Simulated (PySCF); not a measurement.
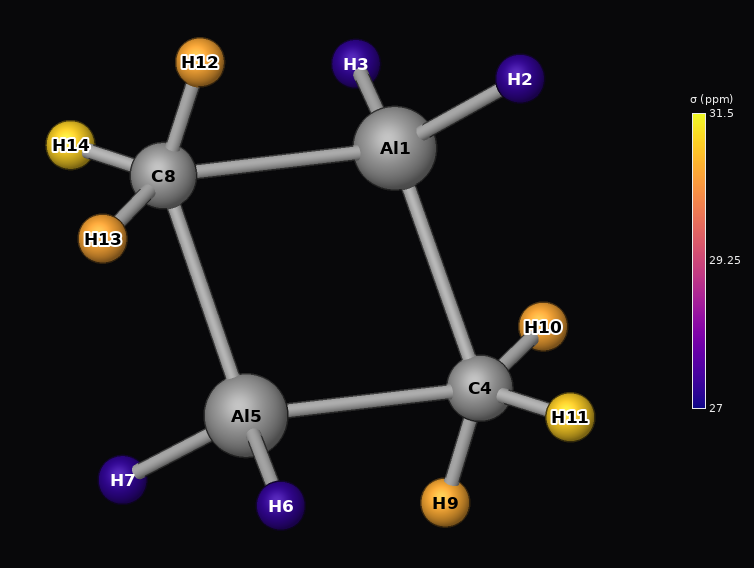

Atoms are coloured by their isotropic NMR shieldings (H only, the others grey). Computed geometry: PBE0-D3(BJ)/def2-SVP optimisation. No frequency run is at hand to confirm it as a minimum. Method: GIAO B3LYP/pcSseg-1 (pcSseg-2 on Al) NMR shielding, non-relativistic, gas phase (PySCF 2.14.0).

Give the isotropic NMR shieldings of the H atoms atom by atom.

```csv
atom,σ (ppm)
H2,27.30
H3,27.28
H6,27.30
H7,27.29
H9,30.64
H10,30.62
H11,31.04
H12,30.62
H13,30.60
H14,31.06
```

Run time: the B3LYP/pcSseg-1 Al:pcSseg-2 NMR shielding run behind this (14 atoms in its input) took 12 s on one thread of Arm Neoverse V1, with a peak memory of 0.96 GiB. The host was shared with other jobs.
